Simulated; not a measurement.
# Li2O (111) on Al(111): work function and capacitance, part 7 of 7

How does Li2O (111) on Al(111) act as a gate dielectric or work-function layer?

Plane-wave DFT, PBE-D3(BJ), built-in PAW.

So far, work function, upper face (eV): step 2 (the bare metal) 4.06; step 3 (25 atoms, units 1) 2.96; step 8 (34 atoms, units 2) 2.81; step 13 (43 atoms, units 3) 2.79.

## 14. Single point, 43 atoms, units 3, field 0.1 V/Å

File input.yaml:

```yaml
crystal:
  lattice:
    - [5.6583213037, 7.0e-10, 0.0]
    - [-2.8291606525, 4.9002499914, 0.0]
    - [0.0, 0.0, 33.8433926076]
  atoms:
    - { symbol: Al, position: [0.0, 0.0, 0.2659307861] }
    - { symbol: Al, position: [0.0, 0.5, 0.2659307861] }
    - { symbol: Al, position: [0.5, 0.0, 0.2659307861] }
    - { symbol: Al, position: [0.5, 0.5, 0.2659307861] }
    - { symbol: Al, position: [0.3333333333, 0.1666666667, 0.3356972058] }
    - { symbol: Al, position: [0.3333333333, 0.6666666667, 0.3356972058] }
    - { symbol: Al, position: [0.8333333333, 0.1666666667, 0.3356972058] }
    - { symbol: Al, position: [0.8333333333, 0.6666666667, 0.3356972058] }
    - { symbol: Al, position: [0.1666666667, 0.3333333333, 0.4030192768] }
    - { symbol: Al, position: [0.1628016858, 0.8318547381, 0.4024189664] }
    - { symbol: Al, position: [0.6690530523, 0.3371983142, 0.4024189664] }
    - { symbol: Al, position: [0.6681452619, 0.8309469477, 0.4024189664] }
    - { symbol: Al, position: [-0.005324472, 0.000236485, 0.4723925991] }
    - { symbol: Al, position: [0.005560957, 0.505324472, 0.4723925991] }
    - { symbol: Al, position: [0.5, 0.0, 0.4666935226] }
    - { symbol: Al, position: [0.499763515, 0.494439043, 0.4723925991] }
    - { symbol: Li, position: [0.1666666667, 0.3333333333, 0.5467014092] }
    - { symbol: Li, position: [0.5, 0.0, 0.5474874023] }
    - { symbol: Li, position: [0.8333333333, 0.6666666667, 0.5466416246] }
    - { symbol: O, position: [0.1652886173, 0.6654574629, 0.5657159724] }
    - { symbol: O, position: [0.5001688456, 0.3347113827, 0.5657159724] }
    - { symbol: O, position: [0.8345425371, -0.0001688456, 0.5657159724] }
    - { symbol: Li, position: [0.1653892505, -0.0001121258, 0.5846022286] }
    - { symbol: Li, position: [0.5001121258, 0.6655013762, 0.5846022286] }
    - { symbol: Li, position: [0.8344986238, 0.3346107495, 0.5846022286] }
    - { symbol: Li, position: [0.1665399932, 0.6665648235, 0.6236560001] }
    - { symbol: Li, position: [0.5000248303, 0.3334600068, 0.6236560001] }
    - { symbol: Li, position: [0.8334351765, -2.48303e-05, 0.6236560001] }
    - { symbol: O, position: [0.166830317, 2.62511e-05, 0.6426463041] }
    - { symbol: O, position: [0.4999737489, 0.6668040659, 0.6426463041] }
    - { symbol: O, position: [0.8331959341, 0.333169683, 0.6426463041] }
    - { symbol: Li, position: [0.1666666667, 0.3333333333, 0.6617761816] }
    - { symbol: Li, position: [0.5, 0.0, 0.6617668301] }
    - { symbol: Li, position: [0.8333333333, 0.6666666667, 0.6617778199] }
    - { symbol: Li, position: [0.1667476131, 1.09605e-05, 0.7004316843] }
    - { symbol: Li, position: [0.4999890395, 0.6667366526, 0.7004316843] }
    - { symbol: Li, position: [0.8332633474, 0.3332523869, 0.7004316843] }
    - { symbol: O, position: [0.1666666667, 0.3333333333, 0.7201936959] }
    - { symbol: O, position: [0.5, 0.0, 0.7202100132] }
    - { symbol: O, position: [0.8333333333, 0.6666666667, 0.7201908879] }
    - { symbol: Li, position: [0.1666380386, 0.666641645, 0.7379549582] }
    - { symbol: Li, position: [0.5000036064, 0.3333619614, 0.7379549582] }
    - { symbol: Li, position: [0.833358355, -3.6064e-06, 0.7379549582] }
kpoints:
  mp_grid: { grid: [6, 6, 1] }
hamiltonian:
  xc: pbe
  dispersion: d3bj
scf:
  occupations: { method: fermi_dirac, width: 0.1 }
  convergence: { dr2_threshold: 1.0e-10 }
efield:
  axis: 3
  dipole_correction: true
  ramp_position: 0.97
  ramp_width: 0.06
  amplitude: 0.1
output:
  write_potential: true
  write_density: true
  volumetric_format: npy
```

Started as:

```console
> dft run input.yaml --threads 4 --pin off --max-ram 8192MiB --backend cpu --events-out ev --progress --plain --runs-dir out
```

Numbers of over 12 decimals in the logs are rounded to 6 here.

Log:

```text
[...]
Crystal: 43 atoms, lattice volume = 938.382 Å³
Basis set: ecut = 420 eV, 18329 PW (Γ)
Bands: 121, of which v1, the nominal top of the filled ones, is band 78 counted from 1 (77 counted from 0)
Symmetry: 3 space group operations
[...]
k-points: 8 of 36 (time reversal used)
[...]
k-point 0: bands = [... 74 lower, 0.1596, 0.3949, 0.3949, 1.1746, 1.3419, 1.4717, 1.4847, 1.4847, ... 39 higher]
  k-point 1: bands = [... 74 lower, 0.3232, 0.3368, 0.3776, 0.7688, 0.8991, 1.3116, 1.3599, 2.0059, ... 39 higher]
  k-point 2: bands = [... 74 lower, 0.5874, 0.6383, 1.1615, 1.7040, 1.7791, 1.7908, 2.2056, 2.3270, ... 39 higher]
  k-point 7: bands = [... 74 lower, 0.2371, 0.8387, 0.8487, 1.9330, 2.6670, 2.7194, 2.7940, 3.4041, ... 39 higher]
[key lines of the parts left out:]
SCF converged after 26 iterations
Free energy (F): -17424.820897 eV
Fermi energy:    1.521719 eV
Dipole field:    D = 0.084198 V/Å  (p = 0.436634 e·Å, saw-weighted, corrected)
```

Wall time 3.4 min (4 threads of Arm Neoverse N1, shared host); peak memory 2.7 GiB.

The dipole is 0.437 e·Å.

## 15. Atoms held, 43 atoms, units 3, field -0.1 V/Å

Edit input.yaml of step 14 so:

```diff
@@ -62,3 +62,3 @@
   ramp_width: 0.06
-  amplitude: 0.1
+  amplitude: -0.1
 output:
```

Log:

```text
[...]
Crystal: 43 atoms, lattice volume = 938.382 Å³
Basis set: ecut = 420 eV, 18329 PW (Γ)
Bands: 121, of which v1, the nominal top of the filled ones, is band 78 counted from 1 (77 counted from 0)
Symmetry: 3 space group operations
[...]
k-points: 8 of 36 (time reversal used)
[...]
k-point 0: bands = [... 74 lower, 0.1533, 0.2828, 0.2828, 1.3630, 1.5347, 1.6638, 1.6758, 1.6758, ... 39 higher]
  k-point 1: bands = [... 74 lower, 0.3327, 0.5126, 0.5646, 0.9597, 1.0880, 1.5035, 1.5518, 2.1992, ... 39 higher]
  k-point 2: bands = [... 74 lower, 0.7743, 0.8248, 1.3527, 1.8999, 1.9725, 1.9825, 2.3979, 2.5204, ... 39 higher]
  k-point 7: bands = [... 74 lower, 0.3814, 1.0274, 1.0418, 2.1244, 2.8653, 2.9180, 2.9940, 3.5956, ... 39 higher]
[key lines of the parts left out:]
SCF converged after 24 iterations
Free energy (F): -17424.784164 eV
Fermi energy:    1.714180 eV
Dipole field:    D = -0.013332 V/Å  (p = -0.069137 e·Å, saw-weighted, corrected)
```

It took 3.1 min on 4 threads; peak memory 2.7 GiB.

The dipole is -0.0691 e·Å.

## 16. Relaxing in the field, 43 atoms, units 3, field 0.1 V/Å

The same pair of relaxations in the field for this thickness.

Edit input.yaml of step 15 so:

```diff
@@ -62,3 +62,7 @@
   ramp_width: 0.06
-  amplitude: -0.1
+  amplitude: 0.1
+relax:
+  f_tol: 0.001
+  max_steps: 60
+  constraints: [{ sites: [0, 1, 2, 3, 4, 5, 6, 7] }]
 output:
```

Log:

```text
[...]
Crystal: 43 atoms, lattice volume = 938.382 Å³
Basis set: ecut = 420 eV, 18329 PW (Γ), exchange–correlation on 80×80×480 points (8 copies of the dense FFT grid, shifted against one another)
Bands: 121, of which v1, the nominal top of the filled ones, is band 78 counted from 1 (77 counted from 0)
Symmetry: 3 space group operations
[...]
- { symbol: Li, position: [0.833277, 0.333268, 0.700250] }
    - { symbol: O, position: [0.166667, 0.333333, 0.719895] }
    - { symbol: O, position: [0.500000, -1.5223632326230524e-19, 0.719912] }
    - { symbol: O, position: [0.833333, 0.666667, 0.719892] }
    - { symbol: Li, position: [0.166648, 0.666651, 0.737855] }
    - { symbol: Li, position: [0.500002, 0.333352, 0.737855] }
    - { symbol: Li, position: [0.833349, -2.1803988576771045e-6, 0.737855] }
[key lines of the parts left out:]
SCF converged after 8 iterations
Free energy (F): -17424.821553 eV
Fermi energy:    1.579164 eV
Dipole field:    D = 0.088960 V/Å  (p = 0.461331 e·Å, saw-weighted, corrected)
```

Wall time 6.8 min (4 threads); peak memory 2.6 GiB.

The relaxation took 6 steps and lowered the energy by 0.0012 eV; the largest force on the free atoms ends at 1.5e-4 eV/Å.

The dipole is 0.461 e·Å.

## 17. Relaxing in the field, 43 atoms, units 3, field -0.1 V/Å

The opposite sign, again from the field-free geometry; the difference of the two cancels what relaxes without a field.

Edit input.yaml of step 16 so:

```diff
@@ -62,3 +62,3 @@
   ramp_width: 0.06
-  amplitude: 0.1
+  amplitude: -0.1
 relax:
```

Log:

```text
[...]
Crystal: 43 atoms, lattice volume = 938.382 Å³
Basis set: ecut = 420 eV, 18329 PW (Γ), exchange–correlation on 80×80×480 points (8 copies of the dense FFT grid, shifted against one another)
Bands: 121, of which v1, the nominal top of the filled ones, is band 78 counted from 1 (77 counted from 0)
Symmetry: 3 space group operations
[...]
- { symbol: Li, position: [0.833283, 0.333274, 0.700714] }
    - { symbol: O, position: [0.166667, 0.333333, 0.720595] }
    - { symbol: O, position: [0.500000, 2.0514654340334752e-19, 0.720611] }
    - { symbol: O, position: [0.833333, 0.666667, 0.720593] }
    - { symbol: Li, position: [0.166646, 0.666649, 0.738157] }
    - { symbol: Li, position: [0.500003, 0.333354, 0.738157] }
    - { symbol: Li, position: [0.833351, -3.1097091160537105e-6, 0.738157] }
[key lines of the parts left out:]
SCF converged after 8 iterations
Free energy (F): -17424.784854 eV
Fermi energy:    1.654684 eV
Dipole field:    D = -0.018203 V/Å  (p = -0.094398 e·Å, saw-weighted, corrected)
```

Run time: 6 min. Hardware: 4 threads; peak memory 2.6 GiB.

The relaxation took 5 steps and lowered the energy by 0.0013 eV; the largest force on the free atoms ends at 9.6e-4 eV/Å.

The dipole is -0.0944 e·Å.

## 18. Work function against thickness

This step: plane-wave DFT, PBE-D3(BJ), built-in PAW; work function against the film's thickness.

The runs are now put side by side.

The work function, upper face by units of the film:

| units of the film | work function, upper face (eV) |
| --- | --- |
| 0.00 | 4.06 |
| 1.00 | 2.96 |
| 2.00 | 2.81 |
| 3.00 | 2.79 |

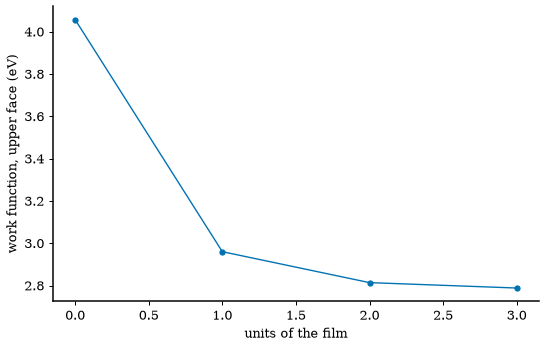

Work function, upper face against units of the film.

Dipole along the normal against units of the film:

```csv
units of the film,dipole along the normal (e·Å)
0.00,-0.00103
1.00,0.160
2.00,0.180
3.00,0.184
```

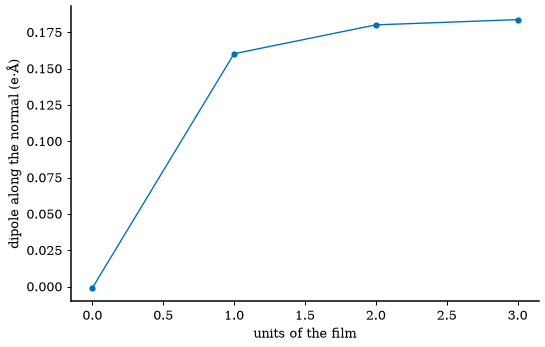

Dipole along the normal against units of the film.

## 19. A changed input

This step: plane-wave DFT, PBE-D3(BJ), built-in PAW.

System of this step: 1 unit of Li2O (111) on Al(111). The cell holds 25 atoms: 16 Al, 6 Li and 3 O. Its edges and angles: a = 4.527 Å, b = 4.527 Å, c = 22.807 Å, α = 90.0°, β = 90.0°, γ = 120.0°. Regions: metal, 16 atoms (16 Al); film, 9 atoms (6 Li and 3 O). Vacuum lies along c.

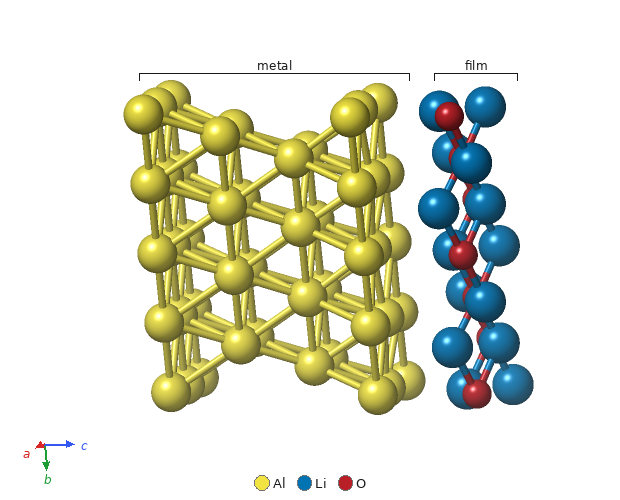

The cell of this step (aluminium yellow, lithium blue, oxygen red). 1×2×1 cells are drawn. Some periodic images of atoms are drawn too.

An input spoilt on purpose, to show how the run answers: it repeats the earlier run at 0.1 V/Å, 1 unit with crystal.lattice to [[4.52665704, 0.0, 0.0], [-2.26332852, 3.92019999, 0.0], [0.0, 0.0, 22.8069409]], and scf.max_iter set to 100.

File input.yaml:

```yaml
crystal:
  lattice:
    - [4.52665704, 0.0, 0.0]
    - [-2.26332852, 3.92019999, 0.0]
    - [0.0, 0.0, 22.8069409]
  atoms:
    - { symbol: Al, position: [0.0, 0.0, 0.3156933686] }
    - { symbol: Al, position: [0.0, 0.5, 0.3156933686] }
    - { symbol: Al, position: [0.5, 0.0, 0.3156933686] }
    - { symbol: Al, position: [0.5, 0.5, 0.3156933686] }
    - { symbol: Al, position: [0.3333333333, 0.1666666667, 0.3985149042] }
    - { symbol: Al, position: [0.3333333333, 0.6666666667, 0.3985149042] }
    - { symbol: Al, position: [0.8333333333, 0.1666666667, 0.3985149042] }
    - { symbol: Al, position: [0.8333333333, 0.6666666667, 0.3985149042] }
    - { symbol: Al, position: [0.1666666667, 0.3333333333, 0.4785902966] }
    - { symbol: Al, position: [0.1629161861, 0.8318006242, 0.4778720103] }
    - { symbol: Al, position: [0.6688844381, 0.3370838139, 0.4778720103] }
    - { symbol: Al, position: [0.6681993758, 0.8311155619, 0.4778720103] }
    - { symbol: Al, position: [-0.0051711163, 0.0002053495, 0.561078178] }
    - { symbol: Al, position: [0.0053764658, 0.5051711163, 0.561078178] }
    - { symbol: Al, position: [0.5, 0.0, 0.5543929702] }
    - { symbol: Al, position: [0.4997946505, 0.4946235342, 0.561078178] }
    - { symbol: Li, position: [0.1666666667, 0.3333333333, 0.6501075592] }
    - { symbol: Li, position: [0.5, 0.0, 0.6510348652] }
    - { symbol: Li, position: [0.8333333333, 0.6666666667, 0.6500180403] }
    - { symbol: O, position: [0.1653795454, 0.6655401226, 0.673774778] }
    - { symbol: O, position: [0.5001605771, 0.3346204546, 0.673774778] }
    - { symbol: O, position: [0.8344598774, -0.0001605771, 0.673774778] }
    - { symbol: Li, position: [0.1650960822, -0.0001709525, 0.6945348555] }
    - { symbol: Li, position: [0.5001709525, 0.6652670347, 0.6945348555] }
    - { symbol: Li, position: [0.8347329653, 0.3349039178, 0.6945348555] }
kpoints:
  mp_grid: { grid: [6, 6, 1] }
hamiltonian:
  xc: pbe
  dispersion: d3bj
scf:
  occupations: { method: fermi_dirac, width: 0.1 }
  convergence: { dr2_threshold: 1.0e-10 }
  max_iter: 100
efield:
  axis: 3
  dipole_correction: true
  ramp_position: 0.97
  ramp_width: 0.06
  amplitude: 0.1
output:
  write_potential: true
  write_density: true
  volumetric_format: npy
```

Log:

```text
[...]
Crystal: 25 atoms, lattice volume = 404.718 Å³
Basis set: ecut = 420 eV, 7907 PW (Γ)
Bands: 67, of which v1, the nominal top of the filled ones, is band 42 counted from 1 (41 counted from 0)
Symmetry: 3 space group operations
[...]
k-points: 8 of 36 (time reversal used)
[...]
SCF iter   1: F=—  HF=-11522.088316 eV  |F-HF|=—  |Δ(HF+E_count)|=         —  Δρ=1.02e-1  dr2=1.56e2  ethr=3.10e-3  p=0.122 e·Å  D=5.44e-2 V/Å  ΔV_dip=-1.24 eV  dr2_dipole=3.89e1  V_vac-E_F(+/−)=12.63/11.79 eV  ⟨swp⟩=14.8  Hψ=4749  notcnv=0  defer=59
[...]
SCF iter  18: F=-11490.866421 eV  HF=-11490.866421 eV  |F-HF|=1.58e-10  |Δ(HF+E_count)|=  5.40e-10  Δρ=8.60e-8  dr2=2.53e-11  ethr=1.00e-12  p=0.297 e·Å  D=1.33e-1 V/Å  ΔV_dip=-3.03 eV  dr2_dipole=8.29e-15  V_vac-E_F(+/−)=2.66/3.62 eV  ⟨swp⟩=27.6  Hψ=4894  notcnv=0
SCF 1 converged in 18 iterations: F = -11490.866421 eV  dr2 = 2.53e-11
[...]
SCF converged after 18 iterations
Free energy (F): -11490.866421 eV
[...]
Internal energy: -11490.657074 eV  (E = F + TS)
E sigma→0 (E₀):  -11490.761748 eV
Entropy (-TS):   -0.209347 eV (-8.374 meV/atom)
Fermi energy:    4.988071 eV
Dipole field:    D = 0.133013 V/Å  (p = 0.297499 e·Å, saw-weighted, corrected)
Work function:   not extracted (applied field tilts the vacuum); planar V_es + V_field profile in the machine report
[...]
--- Band table (eV; the first three rows and the last of 8) ---
  k-point 0: bands = [... 38 lower, 2.8133, 2.8941, 2.8941, 4.0481, 5.2147, 5.4900, 5.4900, 5.7615, ... 21 higher]
  k-point 1: bands = [... 38 lower, 3.7395, 3.8038, 4.0760, 4.2632, 4.5302, 4.8006, 4.9042, 5.6104, ... 21 higher]
  k-point 2: bands = [... 38 lower, 4.1168, 4.3497, 4.6836, 4.8855, 5.3329, 5.3683, 5.7467, 6.0754, ... 21 higher]
  k-point 7: bands = [... 38 lower, 2.8777, 4.0372, 4.1033, 6.1791, 6.2346, 6.2588, 7.2315, 8.2796, ... 21 higher]
```

It took 32 s on 4 threads; peak memory 0.94 GiB; 1.9 min of CPU time.

```
                     quantity  this run  earlier run  difference
dipole along the normal (e·Å)    0.2975       0.3617      -0.064
```

It moves by -0.0642 e·Å.

The fault (a lattice far too small) shows in the results, which are not taken further.

## 20. The same run with other settings

Another changed input: it repeats the earlier run at 0.1 V/Å, 1 unit with efield.amplitude from 0.1 to -0.1 and efield.dipole_correction from true to false.

Edit input.yaml of step 19 so:

```diff
@@ -2,5 +2,5 @@
   lattice:
-    - [4.52665704, 0.0, 0.0]
-    - [-2.26332852, 3.92019999, 0.0]
-    - [0.0, 0.0, 22.8069409]
+    - [5.6583213037, 7.0e-10, 0.0]
+    - [-2.8291606525, 4.9002499914, 0.0]
+    - [0.0, 0.0, 28.5086761203]
   atoms:
@@ -39,9 +39,8 @@
   convergence: { dr2_threshold: 1.0e-10 }
-  max_iter: 100
 efield:
   axis: 3
-  dipole_correction: true
+  dipole_correction: false
   ramp_position: 0.97
   ramp_width: 0.06
-  amplitude: 0.1
+  amplitude: -0.1
 output:
```

Log:

```text
[...]
Crystal: 25 atoms, lattice volume = 790.465 Å³
Basis set: ecut = 420 eV, 15479 PW (Γ)
Bands: 67, of which v1, the nominal top of the filled ones, is band 42 counted from 1 (41 counted from 0)
Symmetry: 3 space group operations
[...]
k-points: 8 of 36 (time reversal used)
[...]
SCF iter   1: F=—  HF=-11541.217675 eV  |F-HF|=—  |Δ(HF+E_count)|=         —  Δρ=3.10e-3  dr2=3.76e0  ethr=1.77e-3  p=0.203 e·Å  V_vac-E_F(+/−)=1.85/4.59 eV  ⟨swp⟩=10.8  Hψ=3372  notcnv=0  defer=12
[...]
SCF iter  11: F=-11541.069803 eV  HF=-11541.069803 eV  |F-HF|=3.64e-12  |Δ(HF+E_count)|=  9.82e-11  Δρ=2.75e-8  dr2=6.84e-12  ethr=1.00e-12  p=-0.077 e·Å  V_vac-E_F(+/−)=2.11/4.70 eV  ⟨swp⟩=27.6  Hψ=2422  notcnv=0
SCF 1 converged in 11 iterations: F = -11541.069803 eV  dr2 = 6.84e-12
[...]
SCF converged after 11 iterations
Free energy (F): -11541.069803 eV
[...]
Internal energy: -11540.823371 eV  (E = F + TS)
E sigma→0 (E₀):  -11540.946587 eV
Entropy (-TS):   -0.246431 eV (-9.857 meV/atom)
Fermi energy:    1.101417 eV
Dipole field:    D = -0.017727 V/Å  (p = -0.077439 e·Å, saw-weighted)
Work function:   not extracted (applied field tilts the vacuum); planar V_es + V_field profile in the machine report
[...]
--- Band table (eV; the first three rows and the last of 8) ---
  k-point 0: bands = [... 38 lower, -0.5137, -0.1888, -0.1888, 0.6742, 0.9256, 1.0548, 1.0690, 1.0690, ... 21 higher]
  k-point 1: bands = [... 38 lower, -0.2489, -0.0795, -0.0181, 0.3526, 0.4950, 0.8335, 0.9444, 1.5952, ... 21 higher]
  k-point 2: bands = [... 38 lower, 0.1882, 0.2396, 0.7566, 1.2617, 1.3609, 1.3769, 1.7939, 1.9130, ... 21 higher]
  k-point 7: bands = [... 38 lower, -0.1813, 0.4205, 0.4360, 1.5169, 2.2488, 2.2999, 2.3766, 2.9776, ... 21 higher]
```

Run time: 31 s. Hardware: 4 threads; peak memory 1.5 GiB.

```
                     quantity  this run  earlier run  difference
dipole along the normal (e·Å)  -0.07744       0.3617       -0.44
```

The applied field differs between the two, so the dipoles differ in any case.

With the dipole correction off, the periodic images add a field of their own to the typed one.

These numbers are not those of the isolated slab.

## 21. Outcome

| Item | Value |
| --- | --- |
| work function of the strained metal | 4.06 eV |
| work function with 1 unit | 2.96 eV |
| work function with 2 units | 2.81 eV |
| work function with 3 units | 2.79 eV |

The thickest film changes the work function by -1.27 eV, to 2.79 eV; no ε of the film was obtained. The change is set by the first layers and then levels off. A fall is what compression of the metal's electron tail, or electrons passing from film to metal, would give. In some field runs the program warns of electrons in the vacuum, so the response of those films is left out. Film thickness counts from the metal's top layer to the film's top atom, and the fit includes the thinnest film, which has no interior. The metal is strained by -1.2 % against its tabulated lattice to fit the film, and one registry was run.

[Logs are printed without paths, hosts, clocks, repeated set-up lines and the standing remarks that a program may print on its own settings, such as how far it seeks lower states.]

[Hosts, paths, dates, database ids (printed as entryN), source tags and the programs' standing remarks are cut or masked in the printed files.]

[Maps of the electrostatic potential energy from the program leave out the sawtooth potential of an applied field or a dipole correction, so their vacuum need not be flat; planar profiles and work functions include it.]
